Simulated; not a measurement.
# Calculations on CH8BNO

### Relaxation

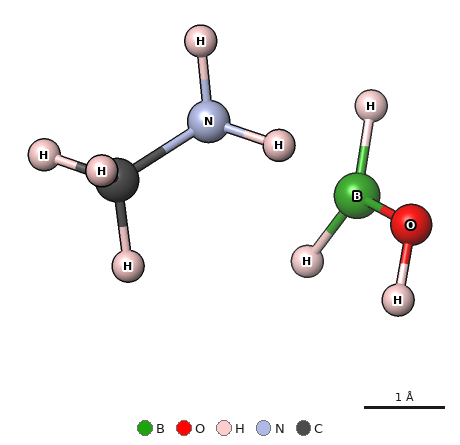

CH8BNO, before the relaxation. A ball-and-stick model, seen at a tilt.

The run was meant to prepare an end point of a later path (reaction) calculation, from a guessed geometry; whether the relaxed structure still is that end point isn't judged here.

These are results of RKS PBE-D4/6-31G*, not measurements.

The input:
```yaml
crystal:
  periodic: [false, false, false]
  atoms:
    - { symbol: B, position_ang: [0.22639, -0.57425, 0.207524] }
    - { symbol: O, position_ang: [-0.531822, -0.523467, 1.377612] }
    - { symbol: H, position_ang: [-1.483692, -0.537273, 1.1511] }
    - { symbol: H, position_ang: [1.421675, -0.636935, 0.349489] }
    - { symbol: H, position_ang: [-0.315902, -0.677266, -0.871236] }
    - { symbol: "N", position_ang: [0.347327, 2.140886, 0.563288] }
    - { symbol: H, position_ang: [1.213339, 2.583978, 0.900061] }
    - { symbol: C, position_ang: [-0.571041, 3.137702, 0.010524] }
    - { symbol: H, position_ang: [-1.486614, 2.623356, -0.347011] }
    - { symbol: H, position_ang: [-0.887293, 3.948937, 0.709196] }
    - { symbol: H, position_ang: [-0.102675, 3.614245, -0.871678] }
    - { symbol: H, position_ang: [-0.077694, 1.647587, 1.377231] }
basis:
  gaussian: { orbitals: "6-31G*" }
hamiltonian:
  xc: pbe
  dispersion: d4
relax:
  f_tol: 0.03
  max_steps: 50
```

Run as
```bash
dft run input.yaml --threads 1 --pin off --max-ram 2048MiB --backend cpu --events-out ev --progress --plain --runs-dir out
```

What does the optimiser find from here?

Answer. The atom that moves furthest after the best rigid fit is H11 (1.14 Å). Largest moves by element: H 1.14 Å, B 0.77 Å, O 0.67 Å, C 0.48 Å, N 0.34 Å. Among the contacts that change: B1–N6 2.741 → 1.700 Å, B1–O2 1.395 → 1.446 Å, B1–H4 1.205 → 1.227 Å, N6–C8 1.464 → 1.482 Å. New bonds form, among them: B1–N6 (2.74 → 1.70 Å). Bond angles that change, for instance: H4–B1–H5 123.0° → 114.7°, O2–B1–H5 120.4° → 116.9°, N6–C8–H10 115.9° → 112.6°. Over 14 accepted moves (15 points after the start) the energy falls by 0.658 eV. Largest force component: 0.49 eV/Å at the start, 0.015 eV/Å at the end. The line search rejected the trial step at point 14 of the run, counted from 0. The run took 44 s on 1 thread of Arm Neoverse V2, with other jobs on the host, peak memory 0.14 GiB.

The structure at the end:

```xyz
12

B     0.2258    0.1795    0.3417
O    -0.9962   -0.1930    1.0198
H    -1.7019   -0.3007    0.3595
H     1.2348   -0.2906    0.8577
H     0.2136    0.1440   -0.8886
N     0.4320    1.8344    0.6699
H     1.3465    2.1380    0.3102
C    -0.6601    2.6906    0.1487
H    -1.6011    2.2701    0.5324
H    -0.5574    3.7435    0.4587
H    -0.6568    2.6177   -0.9490
H     0.4728    1.9139    1.6950
```

The end point in the same view:

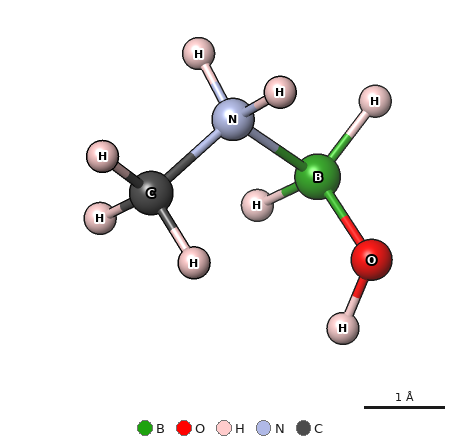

Limits of the set-up: the start holds two separate molecules, 2.2 Å apart at their closest, whose relative position is a soft coordinate.

### Relaxation

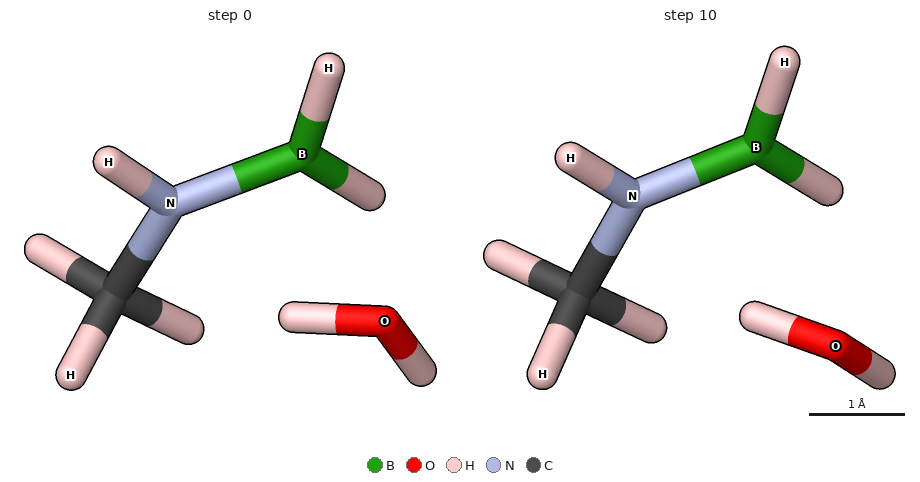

The structure of CH8BNO before (left) and after (right) a relaxation, at one scale.

A stick model, seen at a tilt.

The run was meant to prepare an end point of a later path (reaction) calculation, from a guessed geometry; whether the relaxed structure still is that end point isn't judged here.

Theory: RKS PBE-D4/6-31G* in the program.

Input
```yaml
crystal:
  periodic: [false, false, false]
  atoms:
    - { symbol: B, position_ang: [0.392036, 0.409819, -0.195566] }
    - { symbol: O, position_ang: [-0.566823, -0.21676, 2.150717] }
    - { symbol: H, position_ang: [-1.466988, -0.282009, 1.772268] }
    - { symbol: H, position_ang: [1.368823, -0.266967, -0.025647] }
    - { symbol: H, position_ang: [-0.615893, 0.030122, -0.740165] }
    - { symbol: "N", position_ang: [0.476821, 1.850138, 0.137588] }
    - { symbol: H, position_ang: [1.36553, 2.216687, 0.482982] }
    - { symbol: C, position_ang: [-0.517396, 2.870066, -0.170465] }
    - { symbol: H, position_ang: [-1.412274, 2.376186, -0.581862] }
    - { symbol: H, position_ang: [-0.814848, 3.451399, 0.723836] }
    - { symbol: H, position_ang: [-0.146774, 3.591414, -0.92508] }
    - { symbol: H, position_ang: [-0.310215, 0.717405, 1.927493] }
basis:
  gaussian: { orbitals: "6-31G*" }
hamiltonian:
  xc: pbe
  dispersion: d4
relax:
  f_tol: 0.03
  max_steps: 50
output:
  orbitals: {}
```

Run as
```bash
dft run input.yaml --threads 1 --pin off --max-ram 2048MiB --backend cpu --events-out ev --progress --plain --runs-dir out
```

> Describe what moved and what it gained.

The atom that moves furthest after the best rigid fit is O2 (0.28 Å). By element the largest moves are O 0.28 Å, H 0.15 Å, B 0.11 Å, N 0.09 Å, C 0.05 Å. Among the contacts that change: B1–N6 1.481 → 1.405 Å, O2–H12 0.994 → 0.981 Å. The energy falls by 0.101 eV in 7 accepted moves (10 points after the start). The largest force component goes from 2.1 to 0.02 eV/Å. The line search rejected the trial steps at points 3, 4, 9 of the run, counted from 0. The forces were under the threshold at step 8 (counted from 0), but the run went on from there.

Limits of the set-up: the start holds two separate molecules, 2.3 Å apart at their closest, whose relative position is a soft coordinate.

### Path

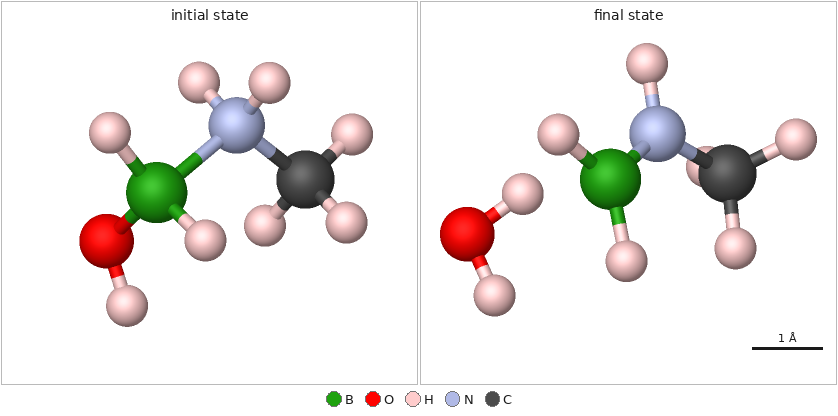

The two relaxed end points of a path for CH₈BNO. A ball-and-stick model, seen at a tilt.

Method: RKS PBE-D4/6-31G*.

Set-up: 5 movable images; climbing image; force threshold 0.05 eV/Å; iteration limit 60.

Start:
```xyz
12

B     0.2575    0.1905    0.3533
O    -0.9775   -0.2149    0.9875
H    -1.6568   -0.3383    0.3027
H     1.2595   -0.2557    0.9030
H     0.2890    0.1586   -0.8768
N     0.4102    1.8489    0.6924
H     1.3287    2.1767    0.3654
C    -0.6844    2.6790    0.1354
H    -1.6272    2.2336    0.4851
H    -0.6192    3.7331    0.4513
H    -0.6411    2.6098   -0.9617
H     0.4133    1.9261    1.7184
```

End:
```xyz
12

B     0.6518    0.5191   -0.1308
O    -1.0274   -0.1551    2.1542
H    -1.6442   -0.3858    1.4311
H     1.6061   -0.1012    0.2572
H    -0.1975    0.0463   -0.8485
N     0.5323    1.8711    0.2307
H     1.2638    2.2981    0.8024
C    -0.4970    2.8134   -0.1976
H    -1.2271    2.2785   -0.8238
H    -1.0304    3.2598    0.6620
H    -0.0660    3.6370   -0.7959
H    -0.6124    0.6663    1.8150
```

What barrier does the band find between them, and by what path?

The highest point, image 4, lies 0.96 eV above the start and 0.28 eV above the end; the end is at +0.69 eV relative to the start. Breaking: B1–O2 (1.45 → 1.67 at the top → 2.91 Å), N6–H12 (1.03 → 1.46 at the top → 2.30 Å). Forming: O2–H12 (2.66 → 1.15 at the top → 0.98 Å). The band is converged. At the top, the vibrational analysis gives one imaginary mode (805i cm⁻¹), as a transition state must have.

Energies of the converged images:

```json
{"image": "0", "path (Å)": "0.00", "E (eV)": "0.000"}
{"image": "1", "path (Å)": "0.77", "E (eV)": "0.028"}
{"image": "2", "path (Å)": "1.54", "E (eV)": "0.072"}
{"image": "3", "path (Å)": "2.31", "E (eV)": "0.140"}
{"image": "4", "path (Å)": "3.08", "E (eV)": "0.962"}
{"image": "5", "path (Å)": "3.97", "E (eV)": "0.747"}
{"image": "6", "path (Å)": "4.86", "E (eV)": "0.686"}
```

The geometry at the top of the path:

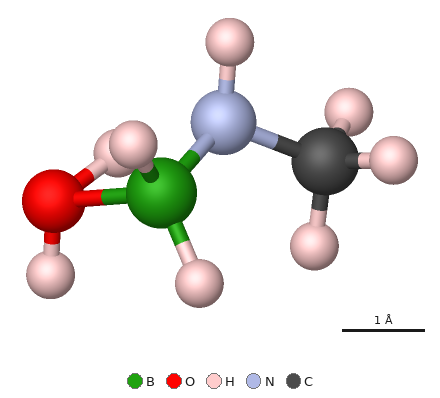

The run took 3.4 min on 1 thread of Arm Neoverse V2, on a shared host, peak memory 0.11 GiB.
